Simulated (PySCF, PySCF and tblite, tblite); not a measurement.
# 4-(aminomethyl)pyridine (C6H8N2): a scan of pyramidal angle

How do energy and shieldings of 4-(aminomethyl)pyridine (C6H8N2) (`NCc1ccncc1`) change along pyramidal angle?

Programs: PySCF 2.14.0 with density-fitted response routines of our own, and tblite 0.8.0. All values are computed, except where a source is named. Atoms count from 0 throughout.

### Step 1. The starting structure

16 atoms, charge 0, multiplicity 1; geometry from: force field or distance geometry start.

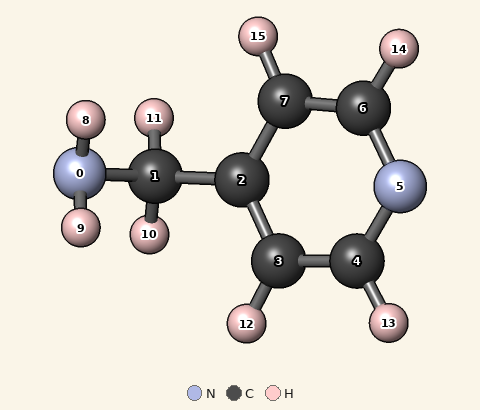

The starting geometry (nitrogen light blue, carbon dark grey, hydrogen pink), atoms numbered.

### Step 2. GFN2-xTB relaxation, start minimum

What the job is given:

```
{"job": {"xc": "GFN2-xTB", "basis": "xTB", "kind": "relax"}, "charge": 0, "multiplicity": 1}
N     -2.396100     0.130200     0.694700
C     -1.635700     0.387500    -0.522900
C     -0.159200     0.106100    -0.288000
C      0.361200    -1.158300    -0.514100
C      1.709700    -1.376100    -0.255600
N      2.547200    -0.415900     0.174900
C      2.020700     0.810700     0.382300
C      0.691400     1.119600     0.177200
H     -2.031400     0.707300     1.451300
H     -2.258900    -0.831600     0.996200
H     -2.014100    -0.245200    -1.330000
H     -1.778900     1.418100    -0.831400
H     -0.264300    -1.982500    -0.845100
H      2.167400    -2.350100    -0.423000
H      2.713900     1.569100     0.744700
H      0.319500     2.120200     0.377600
```

On the command line:

```sh
> OMP_NUM_THREADS=1 python ens_run.py task.json out
```

This one command runs the whole study; its stages follow in the order run.

Log:

```text
step      E/eV     max force
  0    -618.69640    1.323
  1    -618.73795    0.386
  2    -618.74831    0.243
  3    -618.75845    0.163
  4    -618.76067    0.108
  5    -618.76234    0.076
  6    -618.76327    0.085
  7    -618.76413    0.074
  8    -618.76494    0.066
  9    -618.76564    0.060
 10    -618.76622    0.066
 11    -618.76671    0.050
 12    -618.76714    0.046
 13    -618.76750    0.037
 14    -618.76781    0.050
 15    -618.76805    0.043
 16    -618.76820    0.023
 17    -618.76827    0.019
 18    -618.76832    0.017
 19    -618.76836    0.016
 20    -618.76839    0.012
 21    -618.76842    0.010
 22    -618.76843    0.009
 23    -618.76844    0.005
 24    -618.76844    0.004
 25    -618.76844    0.004
 26    -618.76845    0.004
 27    -618.76845    0.005
 28    -618.76845    0.003
```

Gain 0.072 eV; displacement 0.03 Å root mean square.

### Step 3. Relaxed scan, pyramidal angle

What the job is given:

```
{"job": {"xc": "GFN2-xTB", "basis": "xTB", "coordinate": [["t", [9, 1, 8, 0], 0.3333333333333333], ["t", [1, 8, 9, 0], 0.3333333333333333], ["t", [8, 9, 1, 0], 0.3333333333333333]], "kind": "drive"}, "charge": 0, "multiplicity": 1}
N     -2.404377     0.131251     0.701298
C     -1.627761     0.381172    -0.507348
C     -0.154860     0.116456    -0.316919
C      0.380811    -1.151209    -0.519507
C      1.724440    -1.359490    -0.253755
N      2.534801    -0.414089     0.190195
C      2.027858     0.790887     0.386732
C      0.699644     1.108230     0.153424
H     -2.072531     0.720771     1.458192
H     -2.294857    -0.834614     0.993939
H     -2.028032    -0.262625    -1.295231
H     -1.789670     1.424053    -0.793125
H     -0.239429    -1.957376    -0.883238
H      2.178114    -2.330821    -0.403008
H      2.723866     1.536664     0.748618
H      0.334384     2.109684     0.328324
```

Log:

```text
point  coordinate     E/eV
  0    -35.700     -618.76841
  1    -26.300     -618.71208
  2    -13.700     -618.58118
  3     -0.400     -618.49354
  4     13.000     -618.50145
  5     26.200     -618.64898
  6     35.600     -618.70048
  7     43.400     -618.62282
```

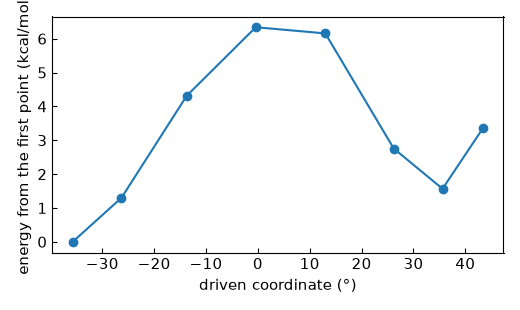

Energy along the scan.

### Step 4. Relaxed scan, pyramidal angle

job is that of step 3.

Log:

```text
point  coordinate     E/eV
  0    -43.500     -618.69392
```

### Step 5. Shieldings, coordinate held at 43.4: BP86/pcSseg-1

What the job is given:

```
{"job": {"kind": "nmr", "xc": "BP86", "basis": "pcSseg-1", "every": 1, "grid": 0, "pop": false}, "charge": 0, "multiplicity": 1}
N     -2.279134    -0.261313     0.786829
C     -1.595647     0.263198    -0.413412
C     -0.112771     0.063977    -0.262386
C      0.464609    -1.183078    -0.469792
C      1.828244    -1.326023    -0.274246
N      2.619329    -0.336246     0.104237
C      2.071307     0.848817     0.304250
C      0.719076     1.102845     0.136767
H     -1.970370     0.355294     1.541251
H     -3.249534     0.034627     0.671042
H     -1.959353    -0.309817    -1.271930
H     -1.807131     1.328086    -0.591572
H     -0.143062    -2.020288    -0.774073
H      2.316942    -2.279251    -0.428309
H      2.751291     1.631623     0.614985
H      0.324230     2.093249     0.311098
```

Log:

```text
final grid: 13600 points
cycle   1  E = -342.7648888001  dE =  1.062e+00  |g| = 5.569e-01  |ddm| = 3.868e+00
cycle   2  E = -342.6701638741  dE =  9.472e-02  |g| = 8.538e-01  |ddm| = 1.683e+00
cycle   3  E = -342.8418571944  dE = -1.717e-01  |g| = 1.361e-01  |ddm| = 1.061e+00
cycle   4  E = -342.8452347407  dE = -3.378e-03  |g| = 5.709e-02  |ddm| = 1.517e-01
cycle   5  E = -342.8458986154  dE = -6.639e-04  |g| = 2.208e-02  |ddm| = 8.073e-02
cycle   6  E = -342.8460177953  dE = -1.192e-04  |g| = 7.372e-03  |ddm| = 2.920e-02
cycle   7  E = -342.8460304839  dE = -1.269e-05  |g| = 2.537e-03  |ddm| = 7.797e-03
cycle   8  E = -342.8460321767  dE = -1.693e-06  |g| = 5.512e-04  |ddm| = 3.053e-03
cycle   9  E = -342.8460322378  dE = -6.109e-08  |g| = 3.192e-04  |ddm| = 8.122e-04
cycle  10  E = -342.8460322623  dE = -2.453e-08  |g| = 4.857e-05  |ddm| = 3.247e-04
cycle  11  E = -342.8460322627  dE = -4.115e-10  |g| = 2.657e-05  |ddm| = 8.134e-05
converged SCF energy = -342.8460322627

GIAO shielding tensors (ppm)
atom      isotropic    diamagn.    paramagn.     s11        s22        s33       span
  0 N      210.083     311.087    -101.004    179.150    199.609    251.489     72.340
  1 C      125.736     246.480    -120.744    115.028    125.060    137.121     22.094
  2 C       29.192     259.632    -230.440    -67.133    -19.108    173.816    240.949
  3 C       53.872     253.634    -199.762    -51.916     50.690    162.842    214.758
  4 C       29.359     251.643    -222.284    -74.710     25.062    137.725    212.436
  5 N      -86.602     332.811    -419.414   -399.484   -165.321    304.998    704.482
  6 C       29.572     251.423    -221.850    -74.129     25.580    137.266    211.395
  7 C       57.169     255.072    -197.903    -47.671     61.359    157.819    205.490
  8 H       31.340      31.634      -0.294     24.772     31.283     37.964     13.193
  9 H       30.442      28.317       2.125     24.140     26.352     40.834     16.694
 10 H       27.761      30.178      -2.418     24.767     26.789     31.726      6.959
 11 H       27.492      31.506      -4.014     23.388     26.805     32.283      8.896
 12 H       24.216      33.014      -8.797     21.379     22.139     29.131      7.752
 13 H       22.726      29.055      -6.329     18.817     22.365     26.995      8.178
 14 H       22.808      29.181      -6.372     18.864     22.465     27.096      8.231
 15 H       24.643      33.942      -9.299     22.137     22.748     29.046      6.909
```

It took 16 s on 1 thread of Intel Xeon Platinum 8488C, shared host; peak memory 0.62 GiB.

This run: HOMO -5.80 eV, LUMO -1.74 eV; dipole 3.32 D.

The input is unsound on purpose (integration grid far too coarse), so these values are not to be used.

### Step 6. Shieldings, coordinate held at -0.4: BP86/pcSseg-1

What the job is given:

```
{"job": {"kind": "nmr", "xc": "BP86", "basis": "pcSseg-1", "every": 1, "grid": 0, "pop": false}, "charge": 0, "multiplicity": 1}
N     -2.296295     0.089811     0.768997
C     -1.598636     0.359643    -0.454765
C     -0.112643     0.105680    -0.302146
C      0.428365    -1.155923    -0.522083
C      1.779485    -1.355250    -0.290081
N      2.593509    -0.404532     0.136171
C      2.081727     0.796255     0.346685
C      0.745777     1.102951     0.146303
H     -2.424798     0.807093     1.448945
H     -2.652575    -0.821105     0.960384
H     -1.996904    -0.281010    -1.248475
H     -1.760026     1.403853    -0.741966
H     -0.195010    -1.965652    -0.871374
H      2.237972    -2.322677    -0.453121
H      2.781243     1.547064     0.692283
H      0.377276     2.100919     0.332254
```

Log:

```text
final grid: 13600 points
cycle   1  E = -342.7529966290  dE =  1.107e+00  |g| = 5.824e-01  |ddm| = 3.872e+00
cycle   2  E = -342.6521955515  dE =  1.008e-01  |g| = 8.921e-01  |ddm| = 1.735e+00
cycle   3  E = -342.8360271471  dE = -1.838e-01  |g| = 1.250e-01  |ddm| = 1.099e+00
cycle   4  E = -342.8391372077  dE = -3.110e-03  |g| = 4.596e-02  |ddm| = 1.515e-01
cycle   5  E = -342.8395272404  dE = -3.900e-04  |g| = 1.898e-02  |ddm| = 6.638e-02
cycle   6  E = -342.8396007514  dE = -7.351e-05  |g| = 8.397e-03  |ddm| = 2.815e-02
cycle   7  E = -342.8396184875  dE = -1.774e-05  |g| = 2.025e-03  |ddm| = 8.920e-03
cycle   8  E = -342.8396195212  dE = -1.034e-06  |g| = 3.969e-04  |ddm| = 2.319e-03
cycle   9  E = -342.8396195541  dE = -3.287e-08  |g| = 9.574e-05  |ddm| = 3.771e-04
cycle  10  E = -342.8396195559  dE = -1.835e-09  |g| = 4.000e-05  |ddm| = 1.264e-04
cycle  11  E = -342.8396195561  dE = -2.061e-10  |g| = 2.797e-05  |ddm| = 6.012e-05
converged SCF energy = -342.8396195561

GIAO shielding tensors (ppm)
atom      isotropic    diamagn.    paramagn.     s11        s22        s33       span
  0 N      235.535     317.288     -81.754    186.497    249.247    270.860     84.363
  1 C      128.534     242.689    -114.155    109.556    126.436    149.611     40.056
  2 C       25.398     260.745    -235.347    -68.003    -29.864    174.060    242.062
  3 C       58.038     255.129    -197.092    -43.683     58.037    159.759    203.443
  4 C       29.155     251.520    -222.364    -74.946     25.848    136.565    211.511
  5 N      -82.630     332.921    -415.551   -389.911   -161.645    303.666    693.577
  6 C       29.180     251.592    -222.411    -74.856     25.726    136.671    211.527
  7 C       58.198     255.152    -196.954    -43.582     58.407    159.769    203.351
  8 H       30.894      31.799      -0.905     23.249     28.376     41.057     17.808
  9 H       30.885      31.784      -0.899     23.246     28.366     41.043     17.796
 10 H       27.637      29.596      -1.959     23.151     27.924     31.837      8.686
 11 H       27.645      29.606      -1.961     23.143     27.947     31.844      8.701
 12 H       24.711      33.971      -9.260     22.134     22.685     29.314      7.180
 13 H       22.820      29.348      -6.528     18.973     22.396     27.089      8.117
 14 H       22.822      29.322      -6.500     18.972     22.398     27.097      8.125
 15 H       24.712      33.960      -9.247     22.137     22.699     29.301      7.164
```

It took 16 s on 1 thread of Intel Xeon Platinum 8488C, shared host; peak memory 0.62 GiB.

In short: HOMO -5.10 eV, LUMO -1.54 eV; dipole 3.02 D.

The input is unsound on purpose (integration grid far too coarse), so these values are not to be used.

### Step 7. Shieldings, coordinate held at -43.5: BP86/pcSseg-1

What the job is given:

```
{"job": {"kind": "nmr", "xc": "BP86", "basis": "pcSseg-1", "every": 1, "grid": 0, "pop": false}, "charge": 0, "multiplicity": 1}
N     -2.424688     0.133618     0.705252
C     -1.638552     0.386306    -0.516734
C     -0.170442     0.119708    -0.316648
C      0.364386    -1.148976    -0.516425
C      1.706697    -1.358282    -0.244754
N      2.515890    -0.413454     0.202102
C      2.009863     0.792099     0.396231
C      0.683064     1.111102     0.156948
H     -1.953605     0.683772     1.426662
H     -2.163148    -0.815405     0.980923
H     -2.038689    -0.256538    -1.305962
H     -1.800615     1.428688    -0.805541
H     -0.255292    -1.955036    -0.881238
H      2.159742    -2.330018    -0.391643
H      2.704925     1.537465     0.760322
H      0.318736     2.113282     0.329254
```

Log:

```text
final grid: 13600 points
cycle   1  E = -342.7687095430  dE =  1.058e+00  |g| = 5.488e-01  |ddm| = 3.839e+00
cycle   2  E = -342.6873187327  dE =  8.139e-02  |g| = 8.194e-01  |ddm| = 1.608e+00
cycle   3  E = -342.8426509144  dE = -1.553e-01  |g| = 1.503e-01  |ddm| = 9.774e-01
cycle   4  E = -342.8466615794  dE = -4.011e-03  |g| = 6.347e-02  |ddm| = 1.719e-01
cycle   5  E = -342.8474931613  dE = -8.316e-04  |g| = 2.510e-02  |ddm| = 9.533e-02
cycle   6  E = -342.8476611716  dE = -1.680e-04  |g| = 6.233e-03  |ddm| = 3.132e-02
cycle   7  E = -342.8476709070  dE = -9.735e-06  |g| = 9.719e-04  |ddm| = 5.632e-03
cycle   8  E = -342.8476711006  dE = -1.935e-07  |g| = 4.630e-04  |ddm| = 1.428e-03
cycle   9  E = -342.8476711475  dE = -4.696e-08  |g| = 8.504e-05  |ddm| = 4.184e-04
cycle  10  E = -342.8476711491  dE = -1.564e-09  |g| = 2.845e-05  |ddm| = 1.093e-04
cycle  11  E = -342.8476711492  dE = -5.457e-11  |g| = 2.401e-05  |ddm| = 4.384e-05
converged SCF energy = -342.8476711492

GIAO shielding tensors (ppm)
atom      isotropic    diamagn.    paramagn.     s11        s22        s33       span
  0 N      188.538     319.301    -130.763    160.707    185.799    219.109     58.402
  1 C      125.429     244.476    -119.047    110.386    121.541    144.360     33.974
  2 C       25.248     262.476    -237.228    -65.123    -32.876    173.743    238.866
  3 C       58.473     255.974    -197.501    -43.572     58.543    160.448    204.020
  4 C       28.485     251.619    -223.134    -75.801     23.867    137.388    213.189
  5 N      -84.978     332.835    -417.813   -397.035   -162.772    304.874    701.909
  6 C       28.516     251.725    -223.210    -75.738     23.788    137.496    213.234
  7 C       58.563     255.932    -197.369    -43.543     58.675    160.557    204.100
  8 H       31.096      33.188      -2.092     25.385     30.712     37.191     11.806
  9 H       31.094      33.175      -2.081     25.388     30.720     37.174     11.786
 10 H       27.916      30.079      -2.163     24.289     27.403     32.056      7.767
 11 H       27.913      30.076      -2.163     24.292     27.400     32.047      7.755
 12 H       24.641      34.079      -9.439     22.059     22.646     29.216      7.157
 13 H       22.790      29.462      -6.672     18.981     22.310     27.079      8.098
 14 H       22.787      29.431      -6.644     18.977     22.307     27.077      8.100
 15 H       24.641      34.071      -9.431     22.060     22.648     29.213      7.153
```

Run time: 16 s. Hardware: 1 thread of Intel Xeon Platinum 8488C, shared host; peak memory 0.63 GiB.

Key values: HOMO -5.85 eV, LUMO -1.85 eV; dipole 0.92 D.

The input is unsound on purpose (integration grid far too coarse), so these values are not to be used.

### Step 8. Shieldings, coordinate held at 26.2: BP86/pcSseg-1

What the job is given:

```
{"job": {"kind": "nmr", "xc": "BP86", "basis": "pcSseg-1", "every": 1, "grid": 0, "pop": false}, "charge": 0, "multiplicity": 1}
N     -2.261043    -0.090436     0.779200
C     -1.594537     0.291312    -0.446385
C     -0.114694     0.074110    -0.278020
C      0.458184    -1.174294    -0.488419
C      1.819263    -1.326781    -0.279419
N      2.611523    -0.345561     0.118024
C      2.067022     0.840500     0.324648
C      0.718464     1.103707     0.142789
H     -1.923136     0.371931     1.608425
H     -3.265404    -0.133583     0.728413
H     -1.976635    -0.352559    -1.243616
H     -1.774388     1.343409    -0.739043
H     -0.148513    -2.007037    -0.808158
H      2.304912    -2.281151    -0.437210
H      2.747077     1.617019     0.651156
H      0.324146     2.093470     0.321887
```

Log:

```text
final grid: 13600 points
cycle   1  E = -342.7610857136  dE =  1.091e+00  |g| = 5.723e-01  |ddm| = 3.875e+00
cycle   2  E = -342.6608176647  dE =  1.003e-01  |g| = 8.807e-01  |ddm| = 1.695e+00
cycle   3  E = -342.8412602302  dE = -1.804e-01  |g| = 1.294e-01  |ddm| = 1.078e+00
cycle   4  E = -342.8444393103  dE = -3.179e-03  |g| = 5.180e-02  |ddm| = 1.456e-01
cycle   5  E = -342.8449640130  dE = -5.247e-04  |g| = 2.055e-02  |ddm| = 7.251e-02
cycle   6  E = -342.8450593404  dE = -9.533e-05  |g| = 7.802e-03  |ddm| = 2.843e-02
cycle   7  E = -342.8450739098  dE = -1.457e-05  |g| = 2.614e-03  |ddm| = 8.541e-03
cycle   8  E = -342.8450756891  dE = -1.779e-06  |g| = 5.107e-04  |ddm| = 3.022e-03
cycle   9  E = -342.8450757311  dE = -4.200e-08  |g| = 3.440e-04  |ddm| = 7.811e-04
cycle  10  E = -342.8450757616  dE = -3.049e-08  |g| = 4.751e-05  |ddm| = 3.627e-04
cycle  11  E = -342.8450757620  dE = -3.852e-10  |g| = 2.811e-05  |ddm| = 8.603e-05
converged SCF energy = -342.8450757620

GIAO shielding tensors (ppm)
atom      isotropic    diamagn.    paramagn.     s11        s22        s33       span
  0 N      222.077     315.315     -93.239    173.067    218.065    275.098    102.031
  1 C      127.632     243.925    -116.293    117.089    126.692    139.115     22.026
  2 C       29.340     259.623    -230.284    -68.162    -17.835    174.016    242.177
  3 C       53.533     253.808    -200.275    -51.348     51.500    160.447    211.795
  4 C       29.195     251.593    -222.398    -75.046     25.330    137.300    212.345
  5 N      -85.886     332.809    -418.695   -397.562   -164.945    304.849    702.411
  6 C       29.721     251.498    -221.777    -73.836     25.790    137.208    211.044
  7 C       57.417     254.934    -197.517    -47.666     60.987    158.930    206.596
  8 H       31.679      32.271      -0.592     24.660     31.476     38.900     14.240
  9 H       30.706      29.623       1.084     23.739     26.192     42.187     18.448
 10 H       27.715      29.976      -2.261     24.765     26.485     31.895      7.130
 11 H       27.082      29.988      -2.906     23.027     25.927     32.293      9.266
 12 H       24.273      33.165      -8.892     21.426     22.297     29.096      7.669
 13 H       22.731      29.102      -6.371     18.833     22.355     27.006      8.173
 14 H       22.817      29.181      -6.364     18.869     22.489     27.092      8.223
 15 H       24.629      33.779      -9.150     22.125     22.693     29.069      6.945
```

It took 16 s on 1 thread of Intel Xeon Platinum 8488C, shared host; peak memory 0.63 GiB.

This run: HOMO -5.32 eV, LUMO -1.68 eV; dipole 3.19 D.

The input is unsound on purpose (integration grid far too coarse), so these values are not to be used.

### Step 9. Shieldings, coordinate held at -26.3: BP86/pcSseg-1

What the job is given:

```
{"job": {"kind": "nmr", "xc": "BP86", "basis": "pcSseg-1", "every": 1, "grid": 0, "pop": false}, "charge": 0, "multiplicity": 1}
N     -2.371493     0.122865     0.713970
C     -1.616896     0.376064    -0.492601
C     -0.138006     0.116073    -0.319101
C      0.399181    -1.150054    -0.526460
C      1.744684    -1.355778    -0.268222
N      2.555179    -0.409164     0.173342
C      2.046979     0.794962     0.373088
C      0.716858     1.109551     0.146557
H     -2.186572     0.754727     1.476579
H     -2.409957    -0.842126     1.000781
H     -2.018959    -0.269146    -1.278329
H     -1.781473     1.419189    -0.775680
H     -0.221747    -1.956816    -0.888286
H      2.200780    -2.325732    -0.420882
H      2.744640     1.540724     0.732687
H      0.348995     2.110149     0.322179
```

Log:

```text
final grid: 13600 points
cycle   1  E = -342.7628486535  dE =  1.084e+00  |g| = 5.690e-01  |ddm| = 3.857e+00
cycle   2  E = -342.6721212384  dE =  9.073e-02  |g| = 8.582e-01  |ddm| = 1.671e+00
cycle   3  E = -342.8421090280  dE = -1.700e-01  |g| = 1.373e-01  |ddm| = 1.033e+00
cycle   4  E = -342.8456414522  dE = -3.532e-03  |g| = 5.406e-02  |ddm| = 1.622e-01
cycle   5  E = -342.8461837163  dE = -5.423e-04  |g| = 2.402e-02  |ddm| = 8.271e-02
cycle   6  E = -342.8463274347  dE = -1.437e-04  |g| = 7.126e-03  |ddm| = 3.160e-02
cycle   7  E = -342.8463402981  dE = -1.286e-05  |g| = 1.462e-03  |ddm| = 7.076e-03
cycle   8  E = -342.8463407932  dE = -4.951e-07  |g| = 4.585e-04  |ddm| = 1.833e-03
cycle   9  E = -342.8463408374  dE = -4.420e-08  |g| = 9.330e-05  |ddm| = 4.234e-04
cycle  10  E = -342.8463408392  dE = -1.806e-09  |g| = 3.667e-05  |ddm| = 1.243e-04
cycle  11  E = -342.8463408394  dE = -1.587e-10  |g| = 2.644e-05  |ddm| = 5.336e-05
converged SCF energy = -342.8463408394

GIAO shielding tensors (ppm)
atom      isotropic    diamagn.    paramagn.     s11        s22        s33       span
  0 N      211.239     317.042    -105.803    182.596    219.209    231.912     49.316
  1 C      126.750     243.002    -116.252    109.497    123.860    146.893     37.396
  2 C       25.298     261.517    -236.219    -66.442    -31.764    174.098    240.540
  3 C       58.324     255.669    -197.345    -43.792     58.548    160.216    204.008
  4 C       28.847     251.619    -222.771    -75.319     24.950    136.911    212.230
  5 N      -83.561     332.934    -416.495   -392.641   -162.043    304.001    696.642
  6 C       28.894     251.705    -222.811    -75.153     24.807    137.028    212.182
  7 C       58.412     255.634    -197.222    -43.761     58.695    160.301    204.062
  8 H       30.902      32.543      -1.641     24.264     29.365     39.078     14.814
  9 H       30.900      32.549      -1.649     24.267     29.366     39.067     14.800
 10 H       27.743      29.659      -1.917     23.641     27.655     31.932      8.291
 11 H       27.745      29.660      -1.915     23.646     27.656     31.932      8.286
 12 H       24.676      34.098      -9.422     22.145     22.670     29.214      7.069
 13 H       22.816      29.462      -6.646     19.001     22.370     27.077      8.076
 14 H       22.814      29.429      -6.615     18.995     22.376     27.069      8.074
 15 H       24.674      34.080      -9.406     22.138     22.671     29.214      7.076
```

Run time: 16 s. Hardware: 1 thread of Intel Xeon Platinum 8488C, shared host; peak memory 0.63 GiB.

In short: HOMO -5.37 eV, LUMO -1.68 eV; dipole 1.86 D.

The input is unsound on purpose (integration grid far too coarse), so these values are not to be used.

[end of part 1 of 3]
